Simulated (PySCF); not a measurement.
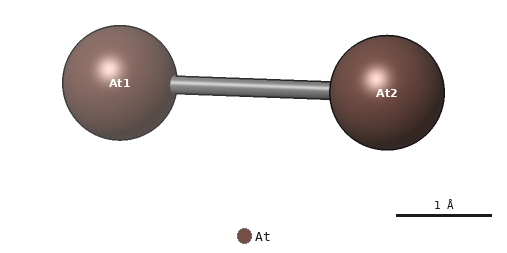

At2 (charge −1, multiplicity 2), before the relaxation. Style: ball-and-stick. Shown at a tilt.

All numbers below come from PySCF, UKS B3LYP, At def2-SVP with ECP60; non-relativistic Hamiltonian with scalar-relativistic core potentials; density fitting.

Input
```
mol = gto.M(atom='''
At     0.00000     0.00000     1.50000
At     0.00000     0.00000    -1.50000''',
    basis={'At': 'def2-SVP'},
    ecp={'At': 'def2-SVP'},
    charge=-1, spin=1)
mf = dft.UKS(mol, xc='B3LYP')
mf.grids.atom_grid = (50, 194)  # f atoms: at least (60, 302), unpruned
mf = mf.density_fit()  # At def2-universal-JKFIT
mf.conv_tol = 1e-08; mf.max_cycle = 55
mf.kernel(dm0)
# quasi-Newton relaxation in Cartesian coordinates to a largest gradient under 0.00045 Eh/bohr, steps kept in the point group
```

Command:
```bash
OMP_NUM_THREADS=2 python run.py
```

Q: Predict the outcome.

A: Over 5 geometry steps the energy falls by 10.5 kcal/mol. The largest force component goes from 2.4 to 0.0033 eV/Å. The largest moves after the best rigid fit, 0.26 Å, are those of At1 and At2. Among the contacts that change: At1–At2 3.000 → 3.512 Å.

Final geometry:

```xyz
2

At    0.0000    0.0000    1.7561
At    0.0000    0.0000   -1.7561
```

The end point in the same view:

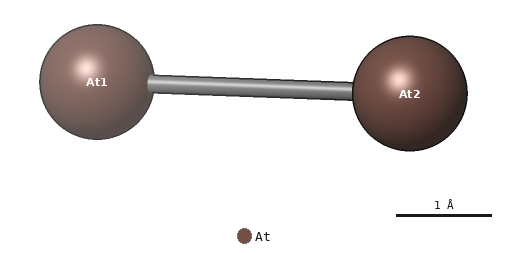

Limits of the set-up: the basis has no diffuse functions, which an anion needs.

The PySCF run behind this (2 atoms in its input) took 5.8 s (wall time) on 2 threads of Arm Neoverse V2. The host was shared with other jobs, which can slow a run.
